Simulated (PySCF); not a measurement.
Run report: C₈H₁₂, NMR shielding calculation

C₈H₁₂, computed with GIAO PBE0/pcSseg-1 NMR shielding, non-relativistic, gas phase (PySCF 2.14.0).

The geometry comes from this level: GFN2-xTB. Figures and captions count atoms from 1; the log counts them from 0 in places.

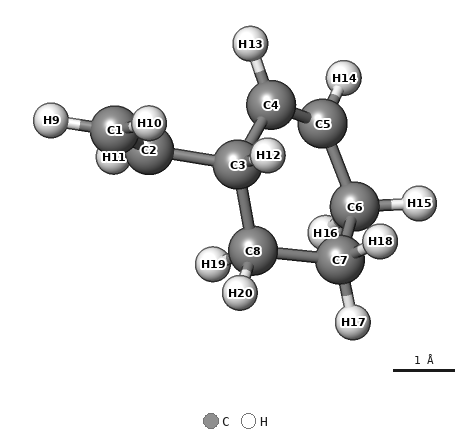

Figure 1. The structure as given in the input (ball-and-stick view, seen at a tilt; atoms are numbered from 1 in the order of the input).

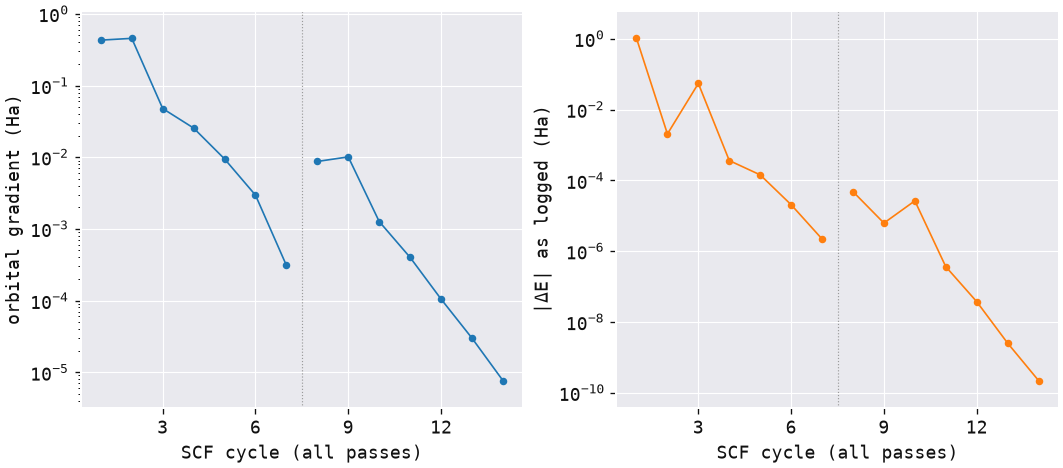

Figure 2. Convergence of the self-consistent field: orbital gradient and size of the energy change against the SCF cycle. The dotted line marks the change from a coarse to the final integration grid. The first 7 cycles use a coarse grid, the final grid takes over at cycle 8, and the field converges after 14 cycles in all.

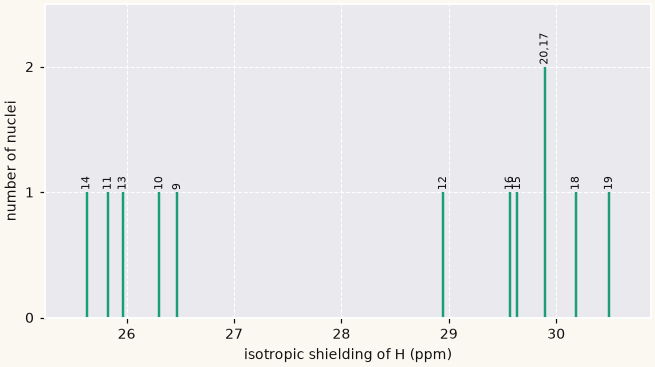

Figure 3. Isotropic shieldings of the hydrogen nuclei in this fixed geometry, labelled by atom number; shielding grows to the right, so chemical shift grows to the left. The least shielded is H14 (25.6 ppm), the most shielded H19 (30.5 ppm).

These pictures come from the run below.

### The input
```
{"job": {"xc": "PBE0", "basis": "pcSseg-1", "kind": "nmr", "pop": false}, "charge": 0, "multiplicity": 1}
C      3.122611    -0.353941    -0.481166
C      1.838058    -0.625997    -0.609770
C      0.737551     0.076666     0.129510
C     -0.009664    -0.912039     0.984170
C     -1.326702    -0.947907     1.092921
C     -2.243257     0.004845     0.389718
C     -1.479391     1.219862    -0.128662
C     -0.217402     0.765306    -0.852672
H      3.878812    -0.887851    -1.031792
H      3.475159     0.418131     0.183807
H      1.508031    -1.408000    -1.281984
H      1.184925     0.833266     0.787523
H      0.608241    -1.616312     1.524800
H     -1.803179    -1.695018     1.713659
H     -3.038714     0.318140     1.070830
H     -2.723421    -0.517297    -0.445176
H     -2.112491     1.802683    -0.800787
H     -1.201054     1.858927     0.712110
H     -0.489724     0.061887    -1.642842
H      0.286464     1.615329    -1.317233
```

The first line tells a small driver script what to run in PySCF; the rest is the geometry in Å.

Launch command:
```bash
OMP_NUM_THREADS=1 python <driver script> task.json out
```

### Log
```
coarse grid: 16128 points
cycle   1  E = -311.5112358244  dE =  1.032e+00  |g| = 4.308e-01  |ddm| = 3.969e+00
cycle   2  E = -311.5091799024  dE =  2.056e-03  |g| = 4.563e-01  |ddm| = 8.430e-01
cycle   3  E = -311.5640910015  dE = -5.491e-02  |g| = 4.781e-02  |ddm| = 4.663e-01
cycle   4  E = -311.5644547997  dE = -3.638e-04  |g| = 2.553e-02  |ddm| = 7.297e-02
cycle   5  E = -311.5645982948  dE = -1.435e-04  |g| = 9.468e-03  |ddm| = 2.758e-02
cycle   6  E = -311.5646188963  dE = -2.060e-05  |g| = 2.956e-03  |ddm| = 9.360e-03
cycle   7  E = -311.5646211090  dE = -2.213e-06  |g| = 3.096e-04  |ddm| = 2.917e-03
final grid: 154128 points
cycle   8  E = -311.6153886013  dE = -4.822e-05  |g| = 8.732e-03  |ddm| = 3.902e-02
cycle   9  E = -311.6153823604  dE =  6.241e-06  |g| = 1.011e-02  |ddm| = 1.791e-02
cycle  10  E = -311.6154088710  dE = -2.651e-05  |g| = 1.267e-03  |ddm| = 1.023e-02
cycle  11  E = -311.6154092370  dE = -3.661e-07  |g| = 3.998e-04  |ddm| = 1.392e-03
cycle  12  E = -311.6154092746  dE = -3.760e-08  |g| = 1.048e-04  |ddm| = 3.818e-04
cycle  13  E = -311.6154092772  dE = -2.530e-09  |g| = 2.986e-05  |ddm| = 1.222e-04
cycle  14  E = -311.6154092774  dE = -2.220e-10  |g| = 7.644e-06  |ddm| = 3.404e-05
converged SCF energy = -311.6154092774

GIAO shielding tensors (ppm)
atom      isotropic    diamagn.    paramagn.     s11        s22        s33       span
  0 C       66.681     252.866    -186.184    -44.134     86.617    157.561    201.695
  1 C       33.393     255.356    -221.964    -93.322     47.387    146.113    239.435
  2 C      138.994     245.403    -106.409    127.436    130.630    158.916     31.480
  3 C       48.385     254.860    -206.475    -63.939     60.357    148.738    212.677
  4 C       51.281     254.147    -202.866    -60.140     54.545    159.438    219.578
  5 C      157.438     247.947     -90.510    146.694    160.522    165.096     18.402
  6 C      161.173     247.223     -86.050    157.331    162.541    163.647      6.316
  7 C      153.131     247.427     -94.297    143.322    153.469    162.601     19.279
  8 H       26.472      28.210      -1.738     23.453     25.363     30.600      7.147
  9 H       26.306      31.426      -5.120     22.680     25.568     30.670      7.990
 10 H       25.827      31.620      -5.793     22.866     25.042     29.574      6.708
 11 H       28.948      33.225      -4.277     26.053     27.607     33.185      7.133
 12 H       25.965      32.109      -6.144     23.961     25.617     28.316      4.355
 13 H       25.627      30.534      -4.907     23.460     26.036     27.384      3.924
 14 H       29.637      28.766       0.871     25.135     27.504     36.271     11.136
 15 H       29.569      29.601      -0.033     26.200     27.005     35.500      9.299
 16 H       29.898      29.631       0.266     25.018     27.992     36.684     11.666
 17 H       30.184      31.083      -0.899     26.106     28.490     35.957      9.851
 18 H       30.493      32.211      -1.719     26.552     29.794     35.132      8.581
 19 H       29.888      31.462      -1.574     25.312     29.048     35.303      9.991
```

### Key numbers

- outcome: converged
- total energy: −311.615409 hartree
- HOMO: −7.00 eV
- LUMO: 0.18 eV
- dipole moment: 0.57 D
- isotropic shielding, C: 33.4 to 161.2 ppm
- isotropic shielding, H: 25.6 to 30.5 ppm
- hardware: 1 CPU thread, shared host
- wall time: 29 s
- peak memory: 0.91 GiB

Hardware: one thread of Arm Neoverse V1. The machine was shared with other jobs.
